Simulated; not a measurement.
Single-point calculation of CrF$_{3}$

- system: CrF$_{3}$ (4 atoms in the cell)
- method: DFT PBE+U, scalar-relativistic, plane waves, PAW, Ueff = 3.7 eV on Cr d, spin-polarised

The structure was built on a prototype by a generator; it need not be a known phase. It belongs to a series of runs on one base structure; here: volume 14.515 Å³/atom. Figures and captions count atoms from 1; the log counts them from 0 in places.

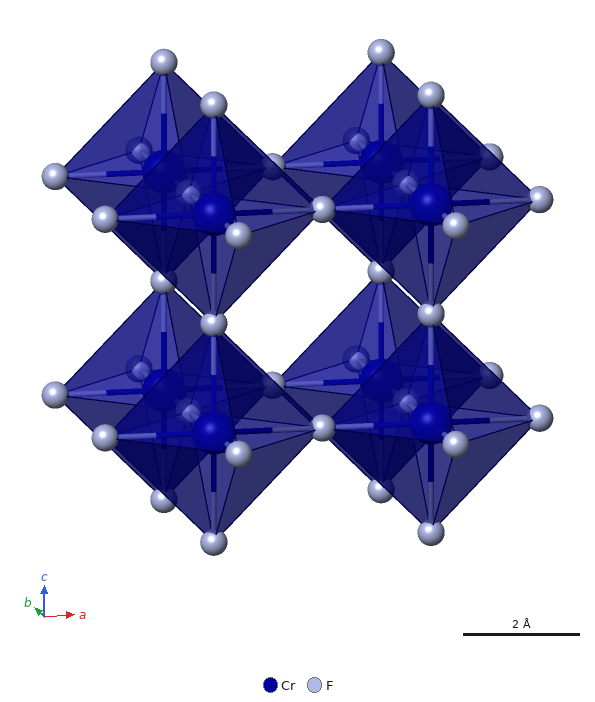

Fig. 1: The structure (polyhedral view of the cell of the calculation, seen slightly off an axis; polyhedra are completed across the faces of the cell). An atom can appear more than once, as a periodic image.

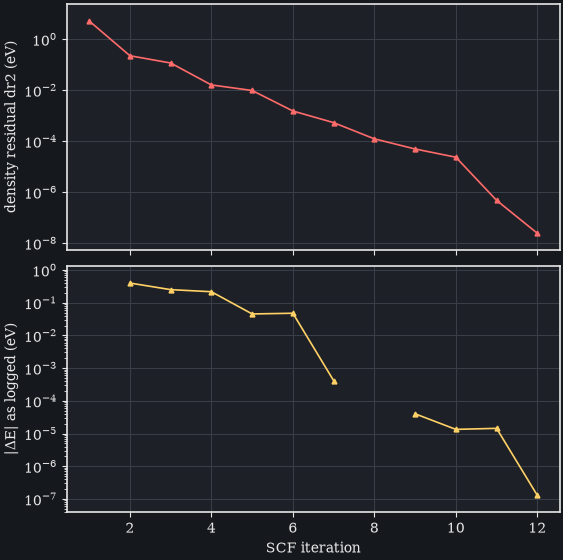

Fig. 2: Convergence of the self-consistent field: density residual dr2 and size of the energy change against the SCF iteration. The residual falls at every step.

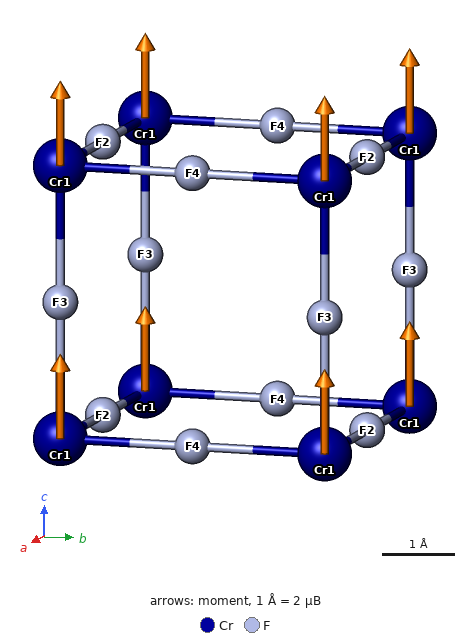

Fig. 3: Magnetic moments of the sites as orange arrows (ball-and-stick view of the cell of the calculation, seen slightly off an axis; atoms are numbered from 1 in the order of the input); small moments hardly show. The run is collinear, so the axis drawn is arbitrary. Site moments: Cr1 (2.42 μB). They are counted near the atoms and needn't add up to the moment of the cell.

The input that produced these results follows, with the program's output.

Input:
```yaml
crystal:
  lattice:
    - [3.872179189, 0.0, 0.0]
    - [0.0, 3.872179189, 0.0]
    - [0.0, 0.0, 3.872179189]
  atoms:
    - { symbol: Cr, position: [0.0, 0.0, 0.0], spin: 2.67 }
    - { symbol: F, position: [0.5, 0.0, 0.0] }
    - { symbol: F, position: [0.0, 0.0, 0.5] }
    - { symbol: F, position: [0.0, 0.5, 0.0] }
basis:
  ecutwfc: 420
  ecutrho_ratio: 4
kpoints:
  mp_grid: { grid: [6, 6, 6] }
hamiltonian:
  xc: pbe
  hubbard:
    sites:
      - { species: Cr, l: d, u_eff: 3.7, starting_ns: start.occupation_matrices }
    ns_hold: { iters: 6 }
scf:
  occupations: { method: gaussian, width: 0.05 }
  lower_state_search: "off"
output:
  forces: true
  stress: true
  eigenvalues: true
  populations: true
  hubbard: { sites: [{ species: Cr, l: d }] }
magnetization:
  spin_polarized: true
```

Command:
```bash
dft run input.yaml --threads 2 --pin off --max-ram 2662MiB --backend cpu --events-out ev --progress --plain --runs-dir out
```

The program's output:
```
Cr: projections on atomic orbitals take those of the free atom [Ne] 3s2 3p6 3d5 4s1, of charge +0.00 (hamiltonian.pseudopotentials.projection_atoms); the dataset's partial waves leave at most 7.0e-7 of an orbital's norm unspanned inside its sphere
F: projections on atomic orbitals take those of the free atom [He] 2s2 2p5, of charge +0.00 (hamiltonian.pseudopotentials.projection_atoms); the dataset's partial waves leave at most 1.6e-8 of an orbital's norm unspanned inside its sphere
hamiltonian.hubbard.sites[].starting_ns: atoms 0 take their starting occupation matrices from start.occupation_matrices, whose run converged (SHA-256 )
Engine: dft, x86_64-unknown-linux-gnu
Pseudopotentials: kind: paw
Pseudopotential: Cr, paw, valence charge 14, recommended cutoff 420 eV (normal), Cr.paw
Pseudopotential: F, paw, valence charge 7, recommended cutoff 420 eV (normal), F.paw
Functional definition: PBE
  parameter kappa = 0.804
  parameter beta = 0.06672455060314922
  exchange = pbe_x(kappa = kappa, mu = beta*pi^2/3)
  correlation = pbe_c(beta = beta)
Crystal: 4 atoms, lattice volume = 58.059 Å³
Basis set: ecut = 420 eV, 1141 PW (Γ), exchange–correlation on 54×54×54 points (8 copies of the dense FFT grid, shifted against one another)
Bands: 23, of which v1, the nominal top of the filled ones, is band 18 counted from 1 (17 counted from 0)
Symmetry: 48 space group operations
Space group: Pm-3m (ITA 221), of the structure as read, at distance tolerance 3.9e-5 Å
Magnetic group: BNS 221.92 (UNI 1594), of the structure as read, at distance tolerance 3.9e-5 Å
k-points: 20 of 216
Non-local potential: Cr, projectors of the file, l = 0: 3, l = 1: 2, l = 2: 3, l = 3: 1
Non-local potential: F, projectors of the file, l = 0: 2, l = 1: 2, l = 2: 1
PAW form: soft (Blöchl's): semilocal exchange-correlation on the pseudo side does not see the compensation charge
PAW one-centre angular grid: Cr, 590 points (default); XC on 64 Gauss nodes
PAW one-centre angular grid: F, 110 points (default); XC on 64 Gauss nodes
Initial density: superposition of atomic densities (chi_scale 0.1, normalization cell, long waves kept (reshape's long-wave potential 0.04 eV rms))
Starting moments: Σ|m| = 2.67 μB on 1 of 4 sites
Initial wavefunctions: pseudopotential atomic-orbital guess
Functional: x = pbe(κ = 0.804, μ = 0.2195149727645171), c = pbe(β = 0.06672455060314922)
SCF iter   1: F=—  HF=-5802.933172 eV  |F-HF|=—  |Δ(HF+E_count)|=         —  Δρ=7.42e-2 (↑7.42e-2 ↓4.68e-2)  dr2=5.18e0  dr2_m=3.54e-1  M=3.000 μB ∫|m|=3.185 μB  β_m=1.00  ethr=3.10e-3  ⟨swp⟩=5.5  Hψ=3834  notcnv=0
preconditioner: auto → Resta (q_TF=auto, 2.508 Å⁻¹)  ε∞=5.1  [insulator: Δε(μ)=0.227 eV  Ē_g=12.444 eV  σ=0.050 eV  W_gap=1.00  n_scr=18 (ndim 8)  ℏωp=25.3 eV  f_vac=0.240  D(μ)=0.01/eV (n_scr^D=0)  ε∞_Penn≈5.1]
spin=Collinear: Resta preconditioning applied to the charge; magnetization (m = ρ↑ − ρ↓) channel mixes plain (no charge-response kernel on spin).
SCF iter   2: F=—  HF=-5802.535473 eV  |F-HF|=—  |Δ(HF+E_count)|=   3.98e-1  Δρ=2.27e-2 (↑2.27e-2 ↓1.68e-2)  dr2=2.24e-1  dr2_m=3.52e-2  M=3.000 μB ∫|m|=3.129 μB  β_m=1.00  ethr=3.10e-3  ⟨swp⟩=2.9  Hψ=2224  notcnv=0  defer=36
SCF iter   3: F=—  HF=-5802.785056 eV  |F-HF|=—  |Δ(HF+E_count)|=   2.50e-1  Δρ=1.43e-2 (↑1.43e-2 ↓1.17e-2)  dr2=1.16e-1  dr2_m=3.13e-3  M=3.000 μB ∫|m|=3.116 μB  β_m=1.00  ethr=6.40e-4  ⟨swp⟩=2.1  Hψ=1342  notcnv=0  defer=36
SCF iter   4: F=—  HF=-5803.001463 eV  |F-HF|=—  |Δ(HF+E_count)|=   2.16e-1  Δρ=3.86e-3 (↑3.86e-3 ↓3.41e-3)  dr2=1.60e-2  dr2_m=1.10e-4  M=3.000 μB ∫|m|=3.108 μB  β_m=0.30  ethr=3.30e-4  ⟨swp⟩=2.4  Hψ=1793  notcnv=0  defer=36
Mixer restart at iter 4: flushing history
spin-set hold released at iteration 4 (site moments contracting): the magnetisation degrees of freedom join the quasi-Newton model from the next iteration; the mixer history was flushed
SCF iter   5: F=—  HF=-5803.046703 eV  |F-HF|=—  |Δ(HF+E_count)|=   4.52e-2  Δρ=2.67e-3 (↑2.67e-3 ↓2.32e-3)  dr2=9.70e-3  dr2_m=8.28e-5  M=3.000 μB ∫|m|=3.104 μB  β_m=0.65  ethr=4.56e-5  ⟨swp⟩=1.8  Hψ=994  notcnv=0  defer=36
SCF iter   6: F=—  HF=-5803.094222 eV  |F-HF|=—  |Δ(HF+E_count)|=   4.75e-2  Δρ=9.64e-4 (↑7.74e-4 ↓9.64e-4)  dr2=1.52e-3  dr2_m=2.09e-5  M=3.000 μB ∫|m|=3.095 μB  β_m=0.63  ethr=2.77e-5  ⟨swp⟩=2.0  Hψ=1587  notcnv=0  defer=36
SCF iter   7: F=—  HF=-5803.094638 eV  |F-HF|=—  |Δ(HF+E_count)|=   4.15e-4  Δρ=3.99e-4 (↑3.99e-4 ↓2.98e-4)  dr2=5.32e-4  dr2_m=8.86e-6  M=3.000 μB ∫|m|=3.094 μB  β_m=0.63  ethr=4.33e-6  ⟨swp⟩=2.2  Hψ=1537  notcnv=0  defer=36
Mixer restart at iter 7: flushing history
SCF iter   8: F=—  HF=-5803.095095 eV  |F-HF|=—  |Δ(HF+E_count)|=         —  Δρ=1.79e-4 (↑1.62e-4 ↓1.79e-4)  dr2=1.23e-4  dr2_m=2.18e-7  M=3.000 μB ∫|m|=3.093 μB  β_m=0.63  ethr=1.52e-6  ⟨swp⟩=2.1  Hψ=1331  notcnv=0  defer=36
SCF iter   9: F=—  HF=-5803.095135 eV  |F-HF|=—  |Δ(HF+E_count)|=   4.01e-5  Δρ=1.21e-4 (↑1.21e-4 ↓9.22e-5)  dr2=4.92e-5  dr2_m=3.25e-7  M=3.000 μB ∫|m|=3.093 μB  β_m=0.75  ethr=3.52e-7  ⟨swp⟩=1.9  Hψ=1215  notcnv=0  defer=36
SCF iter  10: F=—  HF=-5803.095149 eV  |F-HF|=—  |Δ(HF+E_count)|=   1.34e-5  Δρ=8.15e-5 (↑7.67e-5 ↓8.15e-5)  dr2=2.34e-5  dr2_m=1.96e-8  M=3.000 μB ∫|m|=3.093 μB  β_m=0.87  ethr=1.41e-7  ⟨swp⟩=2.4  Hψ=1472  notcnv=0  defer=36
SCF iter  11: F=—  HF=-5803.095134 eV  |F-HF|=—  |Δ(HF+E_count)|=   1.44e-5  Δρ=1.89e-5 (↑1.43e-5 ↓1.89e-5)  dr2=4.76e-7  dr2_m=5.46e-9  M=3.000 μB ∫|m|=3.093 μB  β_m=0.91  ethr=6.68e-8  ⟨swp⟩=2.0  Hψ=1323  notcnv=0  defer=36
SCF iter  12: F=-5803.095134 eV  HF=-5803.095134 eV  |F-HF|=3.03e-8  |Δ(HF+E_count)|=   1.29e-7  Δρ=5.08e-6 (↑5.08e-6 ↓3.82e-6)  dr2=2.43e-8  dr2_m=2.56e-10  M=3.000 μB ∫|m|=3.093 μB  ethr=2.86e-10  ⟨swp⟩=7.1  Hψ=3899  notcnv=0
SCF 1 converged in 12 iterations: F = -5803.095134 eV  dr2 = 2.43e-8
  greatest PAW one-centre occupation: 1.000 electrons in one spin orbital (limit 2), on the Cr atom at site 0 (counted from 0), in its partial waves of l = 0
SCF converged after 12 iterations
Magnetization: 3.0000 μB (19.0000 up, 16.0000 down)
Absolute magnetization: 3.1005 μB (∫|ρ↑−ρ↓|, with the PAW one-centre terms)
Spin contamination: 0.0102 ħ² per cell (⟨S²⟩ above its minimum at these occupations)
Per-site moments (μB) at R_I (Å): [(2.4211235371807334, 0.7986369577312501), (0.019730081561710668, 0.7986369577312501), (0.019730081561711018, 0.7986369577312501), (0.019730081561710737, 0.7986369577312501)]
Free energy (F): -5803.095134 eV
Harris-Foulkes:  -5803.095134 eV  (|F-HF|=3.03e-8)
Internal energy: -5803.095134 eV  (E = F + TS)
E sigma→0 (E₀):  -5803.095134 eV
Fermi energy:    2.800717 eV
--- Per-component energies (eV) ---
  E_band       = -525.869266
  E_kinetic    = 953.250547
  E_local      = -4445.978351  (includes V_loc(G=0)·N_el)
  E_nonlocal   = 299.089368
  E_hartree    = 1792.440859
  E_xc         = -375.431377
  E_vxc        = -479.959274  (∫ρ·V_xc dr)
  E_hubbard    = 1.741777  (on-site DFT+U / exact-exchange correction)
  E_vhub       = -3.861938  (the Hubbard potential's part of the band-sum identity)
  E_paw        = -1795.364314  (= ΣΔE_a)
  E_vpaw       = -433.308082  (= ΣTr[D̂ρ^β])
  E_aug_tail   = 0.006943  (compensation charges beyond the density's cutoff)
  E_ewald      = -2232.850587
  E_smearing   = -0.000000  (= −TS)
  E_closure    = 0.000000  (closes the sum)
  Σ components = -5803.095134   (vs F -5803.095134, Δ=0.00e0)
--- Specified on-site occupations, and those of the state reported ---
  electrons in the specified blocks: 3.9630 specified, 3.9705 found
  site 0 (l=d) ↓: largest change of an orbital's occupation 0.0016; electrons 0.5918 specified, 0.5980 found; spectral distance 0.0028
  site 0 (l=d) ↑: largest change of an orbital's occupation 0.0005; electrons 3.3712 specified, 3.3726 found; spectral distance 0.0008
--- Forces (eV/Å), atoms counted from 1 ---
  atom   1  Cr    -0.00000000     0.00000000     0.00000000
  atom   2  F     -0.00000000    -0.00000000    -0.00000000
  atom   3  F      0.00000000     0.00000000     0.00000000
  atom   4  F      0.00000000    -0.00000000     0.00000000
  max |Σ_I F_I| component: 2.38e-29 eV/Å
--- Stress (GPa, compression-positive) ---
       -0.664578       0.000000       0.000000
        0.000000      -0.664578       0.000000
        0.000000      -0.000000      -0.664578
  P = ⅓ Tr σ = -0.6646 GPa (-6.646 kbar)
--- Band table (eV; the first three rows and the last of 40) ---
  k-point 0 ↑: bands = ["-70.9628", "-42.2459", "-42.2459", "-42.2459", "-20.2315", "-19.5177", "-19.5177", "-2.4587", "-2.4587", "-2.4587", "-0.7082", "-0.7082", "-0.7082", "-0.2341", "-0.2341", "-0.2341", "-0.2260", "-0.2260", "-0.2260", "3.8186", "3.8186", "8.2910", "15.1972"]
  k-point 1 ↑: bands = ["-70.9627", "-42.2497", "-42.2458", "-42.2458", "-20.1752", "-19.5188", "-19.5167", "-2.7701", "-2.4444", "-2.4444", "-1.2989", "-1.2989", "-0.7058", "-0.5482", "-0.2696", "-0.2264", "-0.2264", "0.4212", "0.4212", "3.8235", "4.3372", "8.7343", "14.8489"]
  k-point 2 ↑: bands = ["-70.9620", "-42.2573", "-42.2456", "-42.2456", "-20.0522", "-19.5306", "-19.5147", "-3.3896", "-2.3835", "-2.3835", "-1.8742", "-1.8742", "-0.9528", "-0.7010", "-0.3405", "-0.2204", "-0.2204", "1.0899", "1.0899", "3.8334", "5.1080", "9.9254", "13.3112"]
  k-point 19 ↓: bands = ["-67.8889", "-39.2664", "-39.2664", "-39.2664", "-19.4643", "-19.4643", "-19.4643", "-4.0448", "-3.0495", "-3.0495", "-1.8687", "-1.8687", "-1.8687", "0.5141", "0.5141", "0.5141", "7.0815", "7.0815", "7.0815", "8.2662", "8.2662", "12.8255", "15.6786"]
Occupation matrices written to [file]
--- Löwdin populations: 4 sites ---
  site symbol       q [e]    m [muB]
     0     Cr     12.2758     2.7858
     1      F      7.5148     0.0384
     2      F      7.5148     0.0384
     3      F      7.5148     0.0384
  spilling = 0.005138 (of n_electrons = 35.000000)
--- Occupation matrices: 1 shell (run DFT+U table (all-electron-ortho-atomic); ε = 5.63e-4) ---
  Cr0 d_3D: site group Oh (m-3m)
  Cr0 d_3D up     Tr n = 3.3726  λ = 0.226 0.226 0.974 0.974 0.974  [2× z2 0.50 (Eg 1.00) Eg(1.00) | 3× xz 0.33 (T2g 1.00) T2g(1.00)]
  Cr0 d_3D dn     Tr n = 0.5980  λ = 0.080 0.080 0.080 0.180 0.180  [3× xz 0.33 (T2g 1.00) T2g(1.00) | 2× z2 0.50 (Eg 1.00) Eg(1.00)]
  specified occupation → Cr0 d_3D up: matrix, ‖Δ‖_F = 0.0008, Tr Δ = -0.0014, displaced = 0.0007, d_λ = 0.0008; orbital distance = 0.0000
  specified occupation → Cr0 d_3D dn: matrix, ‖Δ‖_F = 0.0028, Tr Δ = -0.0062, displaced = 0.0031, d_λ = 0.0028; orbital distance = 0.0000
  Tr n, λ and their labels are of the run-group-symmetrised matrices; stabiliser: 48 of 96 elements of G0×{1,Θ} (closed), max defect 1.8e-15 at τ = 1.2e-4
```

Results in brief:

- outcome: converged
- space group (tolerance 0.01 Å): Pm-3m (221)
- electrons treated: 35
- free energy: −5803.0951 eV
- Fermi energy: 2.801 eV
- gap on the k-point mesh: 2.04 eV
- net moment of the cell: 3.00 μB
- integrated absolute moment: 3.10 μB
- pressure: −0.66 GPa
- largest force (length of the vector): under 0.001 eV/Å
- hardware: 2 threads of Intel Xeon @ 2.90GHz (Ice Lake), 16 GiB of memory available, shared host
- wall time: 2.4 s (CPU time 4.2 s)
- peak memory: 0.41 GiB

Notes:

Warnings of the run: the state was not tested for a lower one.
